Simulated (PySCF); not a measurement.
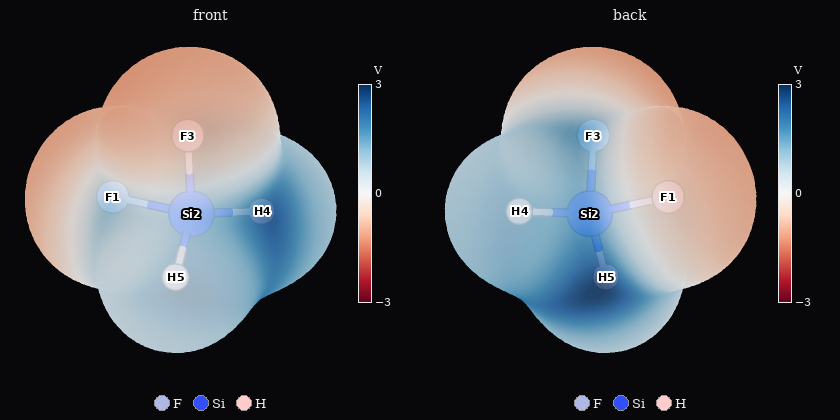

The picture shows: F2H2Si (SMILES F[SiH2]F). The electrostatic potential painted on the density surface at 0.002 e/bohr³, seen from the front and from behind; the colour scale runs from red (negative) to blue (positive).

Geometry: GFN2-xTB, MD frame at 250 fs, 300 K.

Method: PBE0/pcSseg-1, SCF density, gas phase, non-relativistic (PySCF 2.14.0).

Input file:

```
{"job": {"kind": "nmr", "xc": "PBE0", "basis": "pcSseg-1", "pop": false}, "charge": 0, "multiplicity": 1}
F     -1.152400    -0.716000     0.642300
Si    -0.466500    -0.132800    -0.677900
F      0.984300    -0.714600    -0.317800
H     -0.331700     1.297700    -0.777800
H     -0.977500    -0.931300    -1.801300
```

Run with:

```sh
OMP_NUM_THREADS=1 python probes_run.py task.json out
```

**Which sites attract a positive test charge, and which a negative one?**

A positive charge is drawn to the negative regions and a negative charge to the positive ones. The most negative region (about −1.2 V) lies over F3, the most positive (about +2.8 V) over Si2.

Time and hardware: the PBE0/pcSseg-1 NMR shielding run behind this (5 atoms in its input) needed 4 s of wall time on one thread of AMD EPYC 7R43, with a peak memory of 0.31 GiB. The host was shared, so the time is rough.
